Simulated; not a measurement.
Molecular dynamics, with input and output: CH4Cl2OTi (part 1 of 3)

CH4Cl2OTi, computed with UKS LDA/def2-SVP.

It belongs to a series of runs on one base structure; here: dynamics from the highest image of the converged band. Figures and captions count atoms from 1; the log counts them from 0 in places.

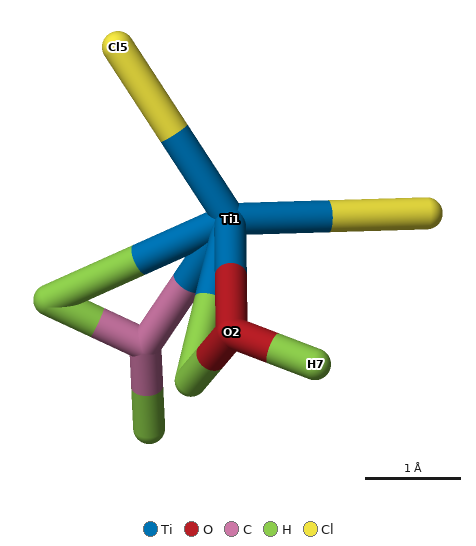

The starting structure (stick view, seen at a tilt; atoms are numbered from 1 in the order of the input). Sticks mark near contacts.

### The input
```yaml
crystal:
  periodic: [false, false, false]
  atoms:
    - { symbol: Ti, position_ang: [0.179124, 0.722977, 0.336553] }
    - { symbol: O, position_ang: [-0.961322, 0.329016, -1.270996] }
    - { symbol: C, position_ang: [0.596012, -1.060656, 0.374152] }
    - { symbol: H, position_ang: [-0.533443, -0.605701, -0.8244] }
    - { symbol: Cl, position_ang: [1.921003, 1.990506, -0.046912] }
    - { symbol: Cl, position_ang: [-1.275397, 1.219217, 1.86833] }
    - { symbol: H, position_ang: [-1.925355, 0.426123, -1.128272] }
    - { symbol: H, position_ang: [1.616172, -0.953818, -0.086223] }
    - { symbol: H, position_ang: [0.383204, -2.067664, 0.777768] }
magnetization:
  spin_polarized: true
basis:
  gaussian: { orbitals: def2-SVP }
hamiltonian:
  xc: lda
md:
  timestep: 0.5
  n_steps: 200
  ensemble: nve
  temperature: 100.0
  initial_velocities: maxwell_boltzmann
  seed: 10129
```

Hardware: 4 threads of Arm Neoverse N1, 16 GiB of memory available, shared host.

Run as:
```bash
dft run input.yaml --threads 4 --pin off --max-ram 5120MiB --backend cpu --events-out ev --progress --plain --runs-dir out
```

### Output
```
Engine: dft, aarch64-unknown-linux-gnu
Functional definition: SPW92
  exchange = slater_x
  correlation = pw_c
1303 factors; their error is unknown
mean field evaluation 1: about -51123.8436 eV, gradient 5.7e1 eV
mean field evaluation 2: about -51024.3219 eV, gradient 1.4e2 eV
mean field evaluation 4: about -51105.5283 eV, gradient 9.6e1 eV
mean field evaluation 8: about -51138.7795 eV, gradient 1.1e-1 eV
mean field -51138.77957330 eV, -1879.3154862091 hartree, gradient 1.1e-5 eV, S^2 0.000000; 0 other end points of the search recorded, 0 dependent functions left out
the calculation of the forces begins
reference -51138.77966797 eV, -1879.3154896880 hartree; 37, 37 occupied and 78, 78 virtual orbitals, 1303 factors
md step     0: t =     0.00 fs  T =   100.0 K  F+E_penalty+E_count = -51138.77957330 eV  E_kin = 0.090482 eV  conserved = -51138.68909130 eV  (50 SCF iters)
these checks for a lower state are left out or cut short: starts, cluster_reference, orbital_swaps, neighbouring_geometries, increment
1303 factors; their error is unknown
mean field evaluation 16: about -51138.7778 eV, gradient 5.0e-5 eV
mean field -51138.77784005 eV, -1879.3154225132 hartree, gradient 2.3e-5 eV, S^2 0.000000; 0 other end points of the search recorded, 0 dependent functions left out
the calculation of the forces begins
reference -51138.77793468 eV, -1879.3154259910 hartree; 37, 37 occupied and 78, 78 virtual orbitals, 1303 factors
md step     1: t =     0.50 fs  T =    98.1 K  F+E_penalty+E_count = -51138.77784005 eV  E_kin = 0.088776 eV  conserved = -51138.68906394 eV  (34 SCF iters)
[... from here on the SCF iterations and repeated set-up lines of each step are left out, up to the last step ...]
md step     2: t =     1.00 fs  T =    92.9 K  F+E_penalty+E_count = -51138.77302288 eV  E_kin = 0.084037 eV  conserved = -51138.68898566 eV  (34 SCF iters)
md step     3: t =     1.50 fs  T =    85.6 K  F+E_penalty+E_count = -51138.76636035 eV  E_kin = 0.077473 eV  conserved = -51138.68888730 eV  (35 SCF iters)
md step     4: t =     2.00 fs  T =    78.0 K  F+E_penalty+E_count = -51138.75941079 eV  E_kin = 0.070609 eV  conserved = -51138.68880172 eV  (35 SCF iters)
md step     5: t =     2.50 fs  T =    71.6 K  F+E_penalty+E_count = -51138.75353136 eV  E_kin = 0.064777 eV  conserved = -51138.68875397 eV  (35 SCF iters)
md step     6: t =     3.00 fs  T =    67.1 K  F+E_penalty+E_count = -51138.74948331 eV  E_kin = 0.060729 eV  conserved = -51138.68875426 eV  (34 SCF iters)
md step     7: t =     3.50 fs  T =    64.6 K  F+E_penalty+E_count = -51138.74726679 eV  E_kin = 0.058470 eV  conserved = -51138.68879683 eV  (35 SCF iters)
md step     8: t =     4.00 fs  T =    63.4 K  F+E_penalty+E_count = -51138.74621383 eV  E_kin = 0.057352 eV  conserved = -51138.68886170 eV  (34 SCF iters)
md step     9: t =     4.50 fs  T =    62.3 K  F+E_penalty+E_count = -51138.74530833 eV  E_kin = 0.056388 eV  conserved = -51138.68892044 eV  (36 SCF iters)
md step    10: t =     5.00 fs  T =    60.4 K  F+E_penalty+E_count = -51138.74363647 eV  E_kin = 0.054691 eV  conserved = -51138.68894596 eV  (36 SCF iters)
md step    11: t =     5.50 fs  T =    57.3 K  F+E_penalty+E_count = -51138.74080903 eV  E_kin = 0.051885 eV  conserved = -51138.68892435 eV  (35 SCF iters)
md step    12: t =     6.00 fs  T =    53.4 K  F+E_penalty+E_count = -51138.73717240 eV  E_kin = 0.048309 eV  conserved = -51138.68886317 eV  (36 SCF iters)
md step    13: t =     6.50 fs  T =    49.6 K  F+E_penalty+E_count = -51138.73368522 eV  E_kin = 0.044895 eV  conserved = -51138.68878976 eV  (36 SCF iters)
md step    14: t =     7.00 fs  T =    47.3 K  F+E_penalty+E_count = -51138.73149387 eV  E_kin = 0.042756 eV  conserved = -51138.68873744 eV  (29 SCF iters)
md step    15: t =     7.50 fs  T =    47.2 K  F+E_penalty+E_count = -51138.73141847 eV  E_kin = 0.042691 eV  conserved = -51138.68872777 eV  (29 SCF iters)
md step    16: t =     8.00 fs  T =    49.6 K  F+E_penalty+E_count = -51138.73362005 eV  E_kin = 0.044860 eV  conserved = -51138.68876004 eV  (29 SCF iters)
md step    17: t =     8.50 fs  T =    53.9 K  F+E_penalty+E_count = -51138.73760326 eV  E_kin = 0.048787 eV  conserved = -51138.68881581 eV  (36 SCF iters)
md step    18: t =     9.00 fs  T =    59.3 K  F+E_penalty+E_count = -51138.74249405 eV  E_kin = 0.053622 eV  conserved = -51138.68887192 eV  (36 SCF iters)
md step    19: t =     9.50 fs  T =    64.6 K  F+E_penalty+E_count = -51138.74739966 eV  E_kin = 0.058488 eV  conserved = -51138.68891171 eV  (36 SCF iters)
md step    20: t =    10.00 fs  T =    69.3 K  F+E_penalty+E_count = -51138.75167416 eV  E_kin = 0.062745 eV  conserved = -51138.68892947 eV  (36 SCF iters)
md step    21: t =    10.50 fs  T =    73.0 K  F+E_penalty+E_count = -51138.75501511 eV  E_kin = 0.066086 eV  conserved = -51138.68892895 eV  (36 SCF iters)
md step    22: t =    11.00 fs  T =    75.7 K  F+E_penalty+E_count = -51138.75740851 eV  E_kin = 0.068489 eV  conserved = -51138.68891953 eV  (35 SCF iters)
md step    23: t =    11.50 fs  T =    77.4 K  F+E_penalty+E_count = -51138.75898169 eV  E_kin = 0.070070 eV  conserved = -51138.68891192 eV  (34 SCF iters)
md step    24: t =    12.00 fs  T =    78.4 K  F+E_penalty+E_count = -51138.75983462 eV  E_kin = 0.070920 eV  conserved = -51138.68891413 eV  (34 SCF iters)
md step    25: t =    12.50 fs  T =    78.5 K  F+E_penalty+E_count = -51138.75991818 eV  E_kin = 0.070991 eV  conserved = -51138.68892752 eV  (35 SCF iters)
md step    26: t =    13.00 fs  T =    77.4 K  F+E_penalty+E_count = -51138.75901840 eV  E_kin = 0.070073 eV  conserved = -51138.68894503 eV  (35 SCF iters)
md step    27: t =    13.50 fs  T =    75.1 K  F+E_penalty+E_count = -51138.75687119 eV  E_kin = 0.067918 eV  conserved = -51138.68895312 eV  (35 SCF iters)
md step    28: t =    14.00 fs  T =    71.2 K  F+E_penalty+E_count = -51138.75337264 eV  E_kin = 0.064434 eV  conserved = -51138.68893837 eV  (26 SCF iters)
md step    29: t =    14.50 fs  T =    66.2 K  F+E_penalty+E_count = -51138.74877876 eV  E_kin = 0.059882 eV  conserved = -51138.68889712 eV  (35 SCF iters)
md step    30: t =    15.00 fs  T =    60.7 K  F+E_penalty+E_count = -51138.74375005 eV  E_kin = 0.054908 eV  conserved = -51138.68884207 eV  (35 SCF iters)
md step    31: t =    15.50 fs  T =    55.6 K  F+E_penalty+E_count = -51138.73914717 eV  E_kin = 0.050348 eV  conserved = -51138.68879906 eV  (35 SCF iters)
md step    32: t =    16.00 fs  T =    51.8 K  F+E_penalty+E_count = -51138.73563515 eV  E_kin = 0.046843 eV  conserved = -51138.68879221 eV  (28 SCF iters)
md step    33: t =    16.50 fs  T =    49.2 K  F+E_penalty+E_count = -51138.73332192 eV  E_kin = 0.044496 eV  conserved = -51138.68882627 eV  (29 SCF iters)
md step    34: t =    17.00 fs  T =    47.3 K  F+E_penalty+E_count = -51138.73169242 eV  E_kin = 0.042812 eV  conserved = -51138.68888029 eV  (35 SCF iters)
md step    35: t =    17.50 fs  T =    45.3 K  F+E_penalty+E_count = -51138.72992786 eV  E_kin = 0.041009 eV  conserved = -51138.68891934 eV  (35 SCF iters)
md step    36: t =    18.00 fs  T =    42.6 K  F+E_penalty+E_count = -51138.72743570 eV  E_kin = 0.038520 eV  conserved = -51138.68891590 eV  (36 SCF iters)
md step    37: t =    18.50 fs  T =    39.1 K  F+E_penalty+E_count = -51138.72427023 eV  E_kin = 0.035405 eV  conserved = -51138.68886572 eV  (36 SCF iters)
md step    38: t =    19.00 fs  T =    35.8 K  F+E_penalty+E_count = -51138.72120242 eV  E_kin = 0.032413 eV  conserved = -51138.68878900 eV  (29 SCF iters)
md step    39: t =    19.50 fs  T =    33.9 K  F+E_penalty+E_count = -51138.71941507 eV  E_kin = 0.030696 eV  conserved = -51138.68871899 eV  (29 SCF iters)
md step    40: t =    20.00 fs  T =    34.6 K  F+E_penalty+E_count = -51138.71999311 eV  E_kin = 0.031307 eV  conserved = -51138.68868566 eV  (29 SCF iters)
md step    41: t =    20.50 fs  T =    38.4 K  F+E_penalty+E_count = -51138.72345347 eV  E_kin = 0.034749 eV  conserved = -51138.68870434 eV  (29 SCF iters)
md step    42: t =    21.00 fs  T =    45.0 K  F+E_penalty+E_count = -51138.72950267 eV  E_kin = 0.040732 eV  conserved = -51138.68877076 eV  (29 SCF iters)
md step    43: t =    21.50 fs  T =    53.3 K  F+E_penalty+E_count = -51138.73709821 eV  E_kin = 0.048234 eV  conserved = -51138.68886392 eV  (29 SCF iters)
md step    44: t =    22.00 fs  T =    61.7 K  F+E_penalty+E_count = -51138.74477338 eV  E_kin = 0.055819 eV  conserved = -51138.68895470 eV  (36 SCF iters)
md step    45: t =    22.50 fs  T =    68.6 K  F+E_penalty+E_count = -51138.75110501 eV  E_kin = 0.062092 eV  conserved = -51138.68901325 eV  (26 SCF iters)
md step    46: t =    23.00 fs  T =    73.1 K  F+E_penalty+E_count = -51138.75518028 eV  E_kin = 0.066160 eV  conserved = -51138.68901983 eV  (36 SCF iters)
md step    47: t =    23.50 fs  T =    75.1 K  F+E_penalty+E_count = -51138.75690284 eV  E_kin = 0.067930 eV  conserved = -51138.68897312 eV  (36 SCF iters)
md step    48: t =    24.00 fs  T =    75.3 K  F+E_penalty+E_count = -51138.75700668 eV  E_kin = 0.068113 eV  conserved = -51138.68889381 eV  (36 SCF iters)
md step    49: t =    24.50 fs  T =    75.1 K  F+E_penalty+E_count = -51138.75672752 eV  E_kin = 0.067909 eV  conserved = -51138.68881843 eV  (36 SCF iters)
md step    50: t =    25.00 fs  T =    75.7 K  F+E_penalty+E_count = -51138.75723564 eV  E_kin = 0.068453 eV  conserved = -51138.68878243 eV  (36 SCF iters)
md step    51: t =    25.50 fs  T =    77.7 K  F+E_penalty+E_count = -51138.75909236 eV  E_kin = 0.070292 eV  conserved = -51138.68880061 eV  (35 SCF iters)
md step    52: t =    26.00 fs  T =    80.9 K  F+E_penalty+E_count = -51138.76202287 eV  E_kin = 0.073164 eV  conserved = -51138.68885897 eV  (35 SCF iters)
md step    53: t =    26.50 fs  T =    84.2 K  F+E_penalty+E_count = -51138.76512831 eV  E_kin = 0.076204 eV  conserved = -51138.68892382 eV  (36 SCF iters)
md step    54: t =    27.00 fs  T =    86.7 K  F+E_penalty+E_count = -51138.76740073 eV  E_kin = 0.078439 eV  conserved = -51138.68896131 eV  (36 SCF iters)
md step    55: t =    27.50 fs  T =    87.6 K  F+E_penalty+E_count = -51138.76824971 eV  E_kin = 0.079297 eV  conserved = -51138.68895277 eV  (36 SCF iters)
md step    56: t =    28.00 fs  T =    87.2 K  F+E_penalty+E_count = -51138.76780097 eV  E_kin = 0.078902 eV  conserved = -51138.68889924 eV  (36 SCF iters)
md step    57: t =    28.50 fs  T =    86.3 K  F+E_penalty+E_count = -51138.76689268 eV  E_kin = 0.078077 eV  conserved = -51138.68881559 eV  (35 SCF iters)
md step    58: t =    29.00 fs  T =    86.3 K  F+E_penalty+E_count = -51138.76684465 eV  E_kin = 0.078122 eV  conserved = -51138.68872281 eV  (35 SCF iters)
md step    59: t =    29.50 fs  T =    89.0 K  F+E_penalty+E_count = -51138.76912536 eV  E_kin = 0.080485 eV  conserved = -51138.68864072 eV  (35 SCF iters)
md step    60: t =    30.00 fs  T =    95.5 K  F+E_penalty+E_count = -51138.77503348 eV  E_kin = 0.086450 eV  conserved = -51138.68858310 eV  (26 SCF iters)
md step    61: t =    30.50 fs  T =   107.1 K  F+E_penalty+E_count = -51138.78548138 eV  E_kin = 0.096928 eV  conserved = -51138.68855365 eV  (35 SCF iters)
md step    62: t =    31.00 fs  T =   124.2 K  F+E_penalty+E_count = -51138.80094864 eV  E_kin = 0.112407 eV  conserved = -51138.68854183 eV  (35 SCF iters)
md step    63: t =    31.50 fs  T =   147.1 K  F+E_penalty+E_count = -51138.82164833 eV  E_kin = 0.133121 eV  conserved = -51138.68852699 eV  (35 SCF iters)
md step    64: t =    32.00 fs  T =   176.1 K  F+E_penalty+E_count = -51138.84786270 eV  E_kin = 0.159377 eV  conserved = -51138.68848615 eV  (35 SCF iters)
md step    65: t =    32.50 fs  T =   212.1 K  F+E_penalty+E_count = -51138.88030686 eV  E_kin = 0.191897 eV  conserved = -51138.68840964 eV  (35 SCF iters)
md step    66: t =    33.00 fs  T =   256.4 K  F+E_penalty+E_count = -51138.92028202 eV  E_kin = 0.231964 eV  conserved = -51138.68831762 eV  (34 SCF iters)
md step    67: t =    33.50 fs  T =   310.7 K  F+E_penalty+E_count = -51138.96939033 eV  E_kin = 0.281125 eV  conserved = -51138.68826525 eV  (34 SCF iters)
md step    68: t =    34.00 fs  T =   376.2 K  F+E_penalty+E_count = -51139.02874108 eV  E_kin = 0.340407 eV  conserved = -51138.68833441 eV  (34 SCF iters)
md step    69: t =    34.50 fs  T =   452.2 K  F+E_penalty+E_count = -51139.09778883 eV  E_kin = 0.409172 eV  conserved = -51138.68861709 eV  (34 SCF iters)
md step    70: t =    35.00 fs  T =   534.8 K  F+E_penalty+E_count = -51139.17308184 eV  E_kin = 0.483892 eV  conserved = -51138.68919000 eV  (34 SCF iters)
md step    71: t =    35.50 fs  T =   615.8 K  F+E_penalty+E_count = -51139.24729186 eV  E_kin = 0.557213 eV  conserved = -51138.69007892 eV  (34 SCF iters)
md step    72: t =    36.00 fs  T =   683.0 K  F+E_penalty+E_count = -51139.30913882 eV  E_kin = 0.617974 eV  conserved = -51138.69116446 eV  (33 SCF iters)
md step    73: t =    36.50 fs  T =   722.2 K  F+E_penalty+E_count = -51139.34553199 eV  E_kin = 0.653485 eV  conserved = -51138.69204705 eV  (33 SCF iters)
md step    74: t =    37.00 fs  T =   724.6 K  F+E_penalty+E_count = -51139.34767523 eV  E_kin = 0.655657 eV  conserved = -51138.69201865 eV  (33 SCF iters)
md step    75: t =    37.50 fs  T =   696.8 K  F+E_penalty+E_count = -51139.32097666 eV  E_kin = 0.630497 eV  conserved = -51138.69047997 eV  (33 SCF iters)
md step    76: t =    38.00 fs  T =   667.9 K  F+E_penalty+E_count = -51139.29223887 eV  E_kin = 0.604369 eV  conserved = -51138.68786952 eV  (25 SCF iters)
md step    77: t =    38.50 fs  T =   680.3 K  F+E_penalty+E_count = -51139.30156510 eV  E_kin = 0.615517 eV  conserved = -51138.68604840 eV  (33 SCF iters)
md step    78: t =    39.00 fs  T =   761.2 K  F+E_penalty+E_count = -51139.37551993 eV  E_kin = 0.688770 eV  conserved = -51138.68674983 eV  (32 SCF iters)
md step    79: t =    39.50 fs  T =   899.6 K  F+E_penalty+E_count = -51139.50351778 eV  E_kin = 0.814005 eV  conserved = -51138.68951302 eV  (32 SCF iters)
md step    80: t =    40.00 fs  T =  1052.4 K  F+E_penalty+E_count = -51139.64440562 eV  E_kin = 0.952190 eV  conserved = -51138.69221514 eV  (33 SCF iters)
md step    81: t =    40.50 fs  T =  1174.7 K  F+E_penalty+E_count = -51139.75623103 eV  E_kin = 1.062870 eV  conserved = -51138.69336095 eV  (33 SCF iters)
md step    82: t =    41.00 fs  T =  1244.1 K  F+E_penalty+E_count = -51139.81867961 eV  E_kin = 1.125727 eV  conserved = -51138.69295238 eV  (33 SCF iters)
md step    83: t =    41.50 fs  T =  1263.2 K  F+E_penalty+E_count = -51139.83474366 eV  E_kin = 1.143001 eV  conserved = -51138.69174238 eV  (33 SCF iters)
md step    84: t =    42.00 fs  T =  1249.1 K  F+E_penalty+E_count = -51139.82060129 eV  E_kin = 1.130181 eV  conserved = -51138.69042022 eV  (33 SCF iters)
md step    85: t =    42.50 fs  T =  1222.3 K  F+E_penalty+E_count = -51139.79534934 eV  E_kin = 1.105996 eV  conserved = -51138.68935313 eV  (33 SCF iters)
md step    86: t =    43.00 fs  T =  1200.7 K  F+E_penalty+E_count = -51139.77506113 eV  E_kin = 1.086411 eV  conserved = -51138.68864971 eV  (33 SCF iters)
md step    87: t =    43.50 fs  T =  1196.3 K  F+E_penalty+E_count = -51139.77071855 eV  E_kin = 1.082440 eV  conserved = -51138.68827834 eV  (33 SCF iters)
md step    88: t =    44.00 fs  T =  1216.0 K  F+E_penalty+E_count = -51139.78839325 eV  E_kin = 1.100238 eV  conserved = -51138.68815499 eV  (33 SCF iters)
md step    89: t =    44.50 fs  T =  1262.3 K  F+E_penalty+E_count = -51139.83035238 eV  E_kin = 1.142154 eV  conserved = -51138.68819867 eV  (33 SCF iters)
md step    90: t =    45.00 fs  T =  1334.9 K  F+E_penalty+E_count = -51139.89619753 eV  E_kin = 1.207829 eV  conserved = -51138.68836811 eV  (33 SCF iters)
md step    91: t =    45.50 fs  T =  1431.0 K  F+E_penalty+E_count = -51139.98346383 eV  E_kin = 1.294786 eV  conserved = -51138.68867781 eV  (33 SCF iters)
md step    92: t =    46.00 fs  T =  1545.3 K  F+E_penalty+E_count = -51140.08742431 eV  E_kin = 1.398231 eV  conserved = -51138.68919281 eV  (25 SCF iters)
md step    93: t =    46.50 fs  T =  1669.0 K  F+E_penalty+E_count = -51140.20018455 eV  E_kin = 1.510181 eV  conserved = -51138.69000392 eV  (33 SCF iters)
md step    94: t =    47.00 fs  T =  1788.6 K  F+E_penalty+E_count = -51140.30951227 eV  E_kin = 1.618351 eV  conserved = -51138.69116100 eV  (33 SCF iters)
md step    95: t =    47.50 fs  T =  1885.3 K  F+E_penalty+E_count = -51140.39841065 eV  E_kin = 1.705847 eV  conserved = -51138.69256361 eV  (33 SCF iters)
md step    96: t =    48.00 fs  T =  1937.8 K  F+E_penalty+E_count = -51140.44715789 eV  E_kin = 1.753361 eV  conserved = -51138.69379702 eV  (33 SCF iters)
md step    97: t =    48.50 fs  T =  1929.6 K  F+E_penalty+E_count = -51140.44002838 eV  E_kin = 1.745972 eV  conserved = -51138.69405677 eV  (33 SCF iters)
md step    98: t =    49.00 fs  T =  1861.8 K  F+E_penalty+E_count = -51140.37715857 eV  E_kin = 1.684637 eV  conserved = -51138.69252124 eV  (33 SCF iters)
md step    99: t =    49.50 fs  T =  1763.8 K  F+E_penalty+E_count = -51140.28528255 eV  E_kin = 1.595878 eV  conserved = -51138.68940421 eV  (32 SCF iters)
md step   100: t =    50.00 fs  T =  1686.3 K  F+E_penalty+E_count = -51140.21249462 eV  E_kin = 1.525784 eV  conserved = -51138.68671043 eV  (32 SCF iters)
md step   101: t =    50.50 fs  T =  1670.8 K  F+E_penalty+E_count = -51140.19855416 eV  E_kin = 1.511771 eV  conserved = -51138.68678270 eV  (32 SCF iters)
md step   102: t =    51.00 fs  T =  1716.1 K  F+E_penalty+E_count = -51140.24230260 eV  E_kin = 1.552730 eV  conserved = -51138.68957225 eV  (32 SCF iters)
md step   103: t =    51.50 fs  T =  1779.0 K  F+E_penalty+E_count = -51140.30234775 eV  E_kin = 1.609649 eV  conserved = -51138.69269870 eV  (33 SCF iters)
md step   104: t =    52.00 fs  T =  1808.2 K  F+E_penalty+E_count = -51140.33028538 eV  E_kin = 1.636096 eV  conserved = -51138.69418976 eV  (33 SCF iters)
md step   105: t =    52.50 fs  T =  1775.2 K  F+E_penalty+E_count = -51140.30008544 eV  E_kin = 1.606231 eV  conserved = -51138.69385487 eV  (33 SCF iters)
```

Timing: the LDA/def2-SVP dynamics run behind this (9 atoms in its input) took 7.3 min of wall time on 4 threads of Arm Neoverse N1. The machine was shared, so the time is rough. The program was a development build.
